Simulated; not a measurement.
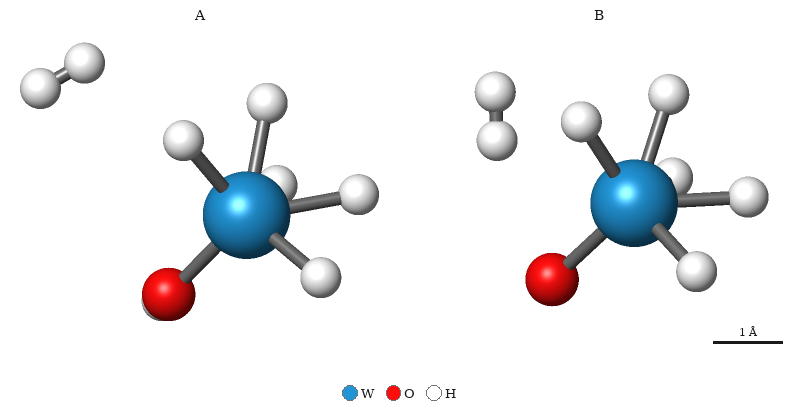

Two geometries of WH$_{8}$O, drawn at one scale. One is the start of a relaxation, the other its converged end. A ball-and-stick model, seen at a tilt.

Theory: RKS PBE0/def2-mTZVP. Settings: no spin polarisation; force threshold 0.03 eV/Å; at most 50 steps.

**Which of the two is the end point?**

Structure A is the relaxed one. The run was meant to prepare an end point of a later path (reaction) calculation, from a guessed geometry; whether the relaxed structure still is that end point isn't judged here. The atom that moves furthest after the best rigid fit is an H atom (1.19 Å). By element the largest moves are H 1.19 Å, O 0.36 Å, W 0.26 Å. Near-neighbour distances that change, for instance: H–W 2.591 → 3.975 Å, H–W 2.921 → 3.725 Å, O–W 1.911 → 1.868 Å, H–H 0.711 → 0.745 Å. Among the angles between lasting bonds that change: O–W–H 114.1° → 109.7°, H–W–H 108.1° → 112.0°, W–O–H 123.5° → 127.3°. The energy falls by 3.82 kcal/mol in 12 accepted moves (13 points after the start). Largest force component: 1.2 eV/Å at the start, 0.012 eV/Å at the end. The line search rejected the trial step at point 7 of the run, counted from 0.

Limits of the set-up: the start holds two separate molecules, 2.2 Å apart at their closest, whose relative position is a soft coordinate and is computed without a dispersion correction.

The PBE0/def2-mTZVP relaxation behind this (10 atoms in its input) needed 49 s of wall time on one thread of Arm Neoverse V2, with a peak memory of 0.16 GiB. Command: `dft run input.yaml --threads 1 --pin off --max-ram 2048MiB --backend cpu --events-out ev --progress --plain --runs-dir out`. The host was shared, and the program was a development build.
